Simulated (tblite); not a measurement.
Frequency calculation, with input and output: C3H13NOSi3

System: C3H13NOSi3, SMILES CN(C)C(=O)[SiH]([SiH3])[SiH3].
Method: GFN2-xTB harmonic vibrations, gas phase (tblite 0.8.0).

It belongs to a series of runs on one base structure; here: H on Si replaced by CONMe2.

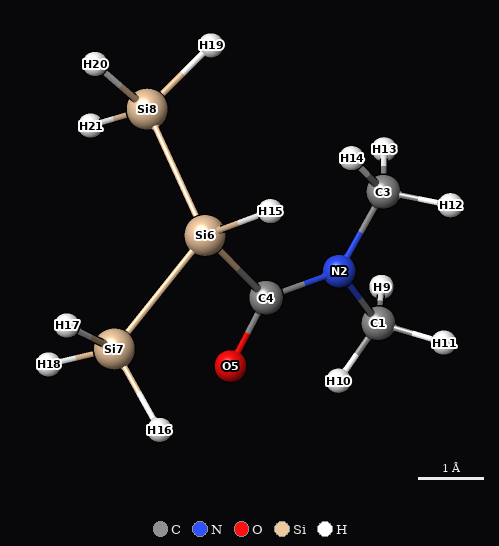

*The structure (ball-and-stick view, seen at a tilt; atoms are numbered from 1 in the order of the input).*

Bond lengths as drawn: C–H 1.09 Å, C–N 1.34 to 1.45 Å, C–O 1.23 Å, C–Si 1.92 Å, H–Si 1.46 to 1.49 Å and Si–Si 2.32 Å.

Input file
```
{"job": {"kind": "ir", "xc": "GFN2-xTB", "basis": "xTB"}, "charge": 0, "multiplicity": 1}
C     -2.642562     1.017878    -0.575631
N     -1.545458     0.259598    -0.014328
C     -1.908150    -1.000936     0.571312
C     -0.289384     0.736913    -0.067653
O     -0.039743     1.819767    -0.599836
Si     1.277261    -0.154576     0.602917
Si     2.688227     1.678547     0.428779
Si     1.685910    -2.061203    -0.659020
H     -3.136104     0.444829    -1.363959
H     -2.234148     1.936536    -0.992888
H     -3.373468     1.261567     0.199206
H     -2.658591    -0.847370     1.352632
H     -2.334432    -1.663634    -0.188535
H     -1.037703    -1.482232     1.007907
H      0.964202    -0.576360     1.992939
H      2.179489     2.889272     1.067707
H      3.967923     1.369957     1.093086
H      3.017018     1.964546    -0.966721
H      0.653563    -3.104204    -0.574324
H      2.929965    -2.701948    -0.226634
H      1.827266    -1.770005    -2.087427
```

The first line tells a small driver script what to run in tblite; the rest is the geometry in Å.

Machine: 1 CPU thread, shared host.

Command:
```bash
OMP_NUM_THREADS=1 python <driver script> task.json out
```

Output
```
mode    cm-1     km/mol
  1     -20.5      0.16
  2      36.1      3.41
  3      56.4      1.27
  4      62.9      1.14
  5      92.9      1.99
  6     107.3      0.96
  7     124.7      2.71
  8     142.2      4.53
  9     156.4      0.73
 10     204.3     12.02
 11     240.0      4.35
 12     335.9      3.43
 13     367.1     60.58
 14     396.9     25.05
 15     408.2     19.64
 16     411.7      2.83
 17     428.5     21.06
 18     455.7     18.57
 19     478.4     14.85
 20     506.2     11.52
 21     520.3     12.15
 22     587.3    380.87
 23     649.5    213.44
 24     679.4      2.76
 25     764.4    745.28
 26     788.9    181.95
 27     810.1    201.89
 28     812.8    151.29
 29     824.2    156.42
 30     831.9    181.36
 31     936.0      2.40
 32    1039.0      0.69
 33    1089.3      0.54
 34    1114.0     88.86
 35    1124.3      3.72
 36    1255.0     33.79
 37    1385.9     10.89
 38    1397.2     28.39
 39    1422.5     27.61
 40    1458.6      0.72
 41    1467.2     13.05
 42    1477.7      5.67
 43    1497.2     11.07
 44    1620.0    351.40
 45    2027.8    304.94
 46    2155.4    295.57
 47    2191.4    321.71
 48    2240.2    355.82
 49    2241.0     93.84
 50    2261.1    345.77
 51    2273.9    299.67
 52    2934.3     24.14
 53    2956.5     30.55
 54    2959.8     30.70
 55    2975.2     66.56
 56    3033.8      2.31
 57    3052.6     26.22
```

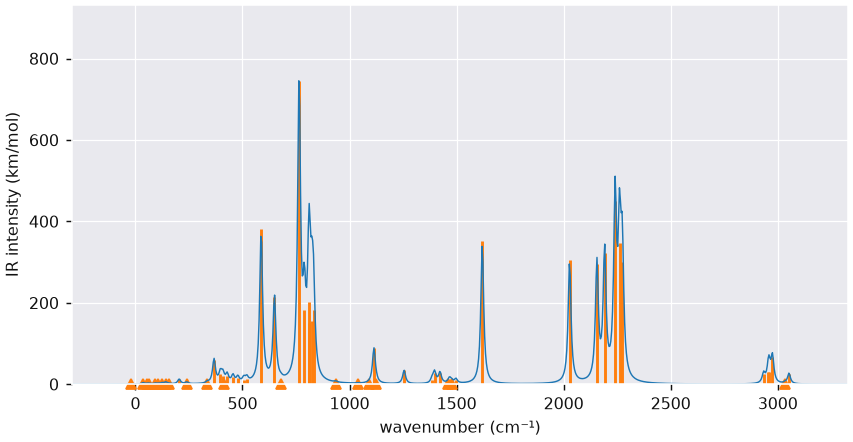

*Harmonic infrared spectrum, unscaled: sticks (degenerate modes added up, dark ones marked on the axis) with a Lorentzian envelope of 16 cm⁻¹ full width, scaled to the tallest stick; imaginary modes are drawn at negative wavenumbers.*

57 modes from 20i to 3053 cm⁻¹, 1 imaginary beyond 8i (20i cm⁻¹): not a clean minimum; so soft a mode can be a shallow saddle, an incomplete relaxation or noise of the force constants. The strongest line is at 764 cm⁻¹ (745 km/mol).

Key numbers

```json
{"quantity": "outcome", "value": "converged"}
{"quantity": "total energy", "value": "−685.9522 eV"}
{"quantity": "zero-point energy", "value": "91.3030 kcal/mol"}
{"quantity": "wall time", "value": "2 s"}
{"quantity": "peak memory", "value": "0.18 GiB"}
```

Hardware: one thread of Arm Neoverse N1. The machine was shared with other jobs.
